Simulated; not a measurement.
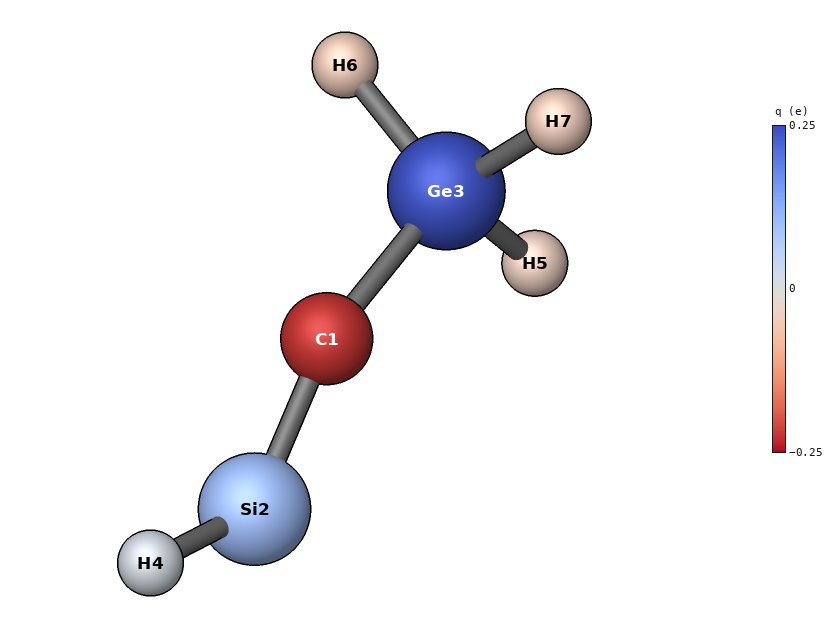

Atoms are coloured by their Mulliken charges. Computed geometry: PBE-D4/def2-SVP optimisation. No frequency run is at hand to confirm it as a minimum. Level of theory: RKS PBE-D4/def2-SVP.

Give the Mulliken charges atom by atom.

```json
{"atom": "C1", "value (e)": "−0.22"}
{"atom": "Si2", "value (e)": "0.09"}
{"atom": "Ge3", "value (e)": "0.24"}
{"atom": "H4", "value (e)": "0.01"}
{"atom": "H5", "value (e)": "−0.04"}
{"atom": "H6", "value (e)": "−0.04"}
{"atom": "H7", "value (e)": "−0.04"}
```

Mulliken values depend strongly on the basis set and can even reverse the polarity of a bond.

The run behind this (7 atoms in its input) needed 19 s of wall time on 2 threads of Arm Neoverse V1. The host was shared, so the time is rough. The program was a development build.
